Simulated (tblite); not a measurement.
**Frequency calculation, with input and output: CH₂ (charge +1)**

CH₂, charge +1, multiplicity 2, computed with GFN2-xTB harmonic vibrations, gas phase (tblite 0.8.0).

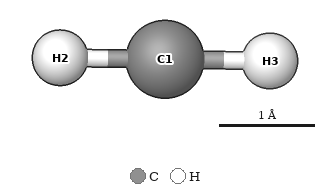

Figure 1. The structure as given in the input (ball-and-stick view, seen on its broad side; atoms are numbered from 1 in the order of the input). Bond lengths as drawn: C–H 1.11 Å.

### Input file
```
{"job": {"kind": "ir", "xc": "GFN2-xTB", "basis": "xTB"}, "charge": 1, "multiplicity": 2}
C      1.097006     0.048334    -0.246275
H      2.185392     0.125661    -0.461448
H      0.008640    -0.029246    -0.032111
```

The first line tells a small driver script what to run in tblite; the rest is the geometry in Å.

Hardware: 1 CPU thread, shared host.

Launched with:
```bash
OMP_NUM_THREADS=1 python <driver script> task.json out
```

### The program's output
```
mode    cm-1     km/mol
  1     665.6    157.72
  2     665.7    157.71
  3    2631.9      0.02
  4    2784.1    606.68
ZPE 40.358  H(298)-E 49.702  G(298)-E -4.406 kJ/mol  S 181.48 J/(mol K)
```

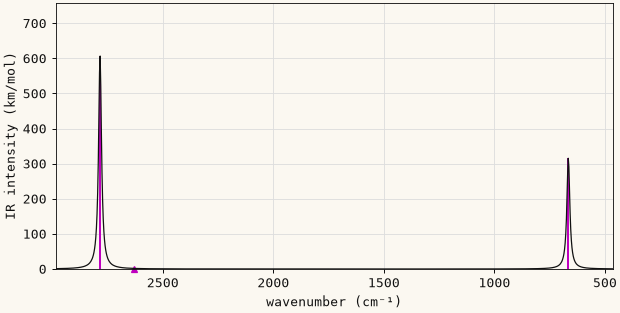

Figure 2. Harmonic infrared spectrum, unscaled: sticks (degenerate modes added up, dark ones marked on the axis) with a Lorentzian envelope of 16 cm⁻¹ full width, scaled to the tallest stick. 4 modes from 666 to 2784 cm⁻¹, none imaginary. The strongest line is at 2784 cm⁻¹ (607 km/mol). All modes, in cm⁻¹ (km/mol): 666 (158), 666 (158), 2632 (0.0), 2784 (607).

### Results in brief

```json
{"quantity": "outcome", "value": "converged"}
{"quantity": "total energy", "value": "−64.5521 eV"}
{"quantity": "zero-point energy", "value": "9.6460 kcal/mol"}
{"quantity": "peak memory", "value": "0.31 GiB"}
```

A run of the GFN2-xTB harmonic vibrations calculation behind this (3 atoms in its input) took 0.04 s on one thread of Intel Xeon 6975P-C. The machine was shared with other jobs.
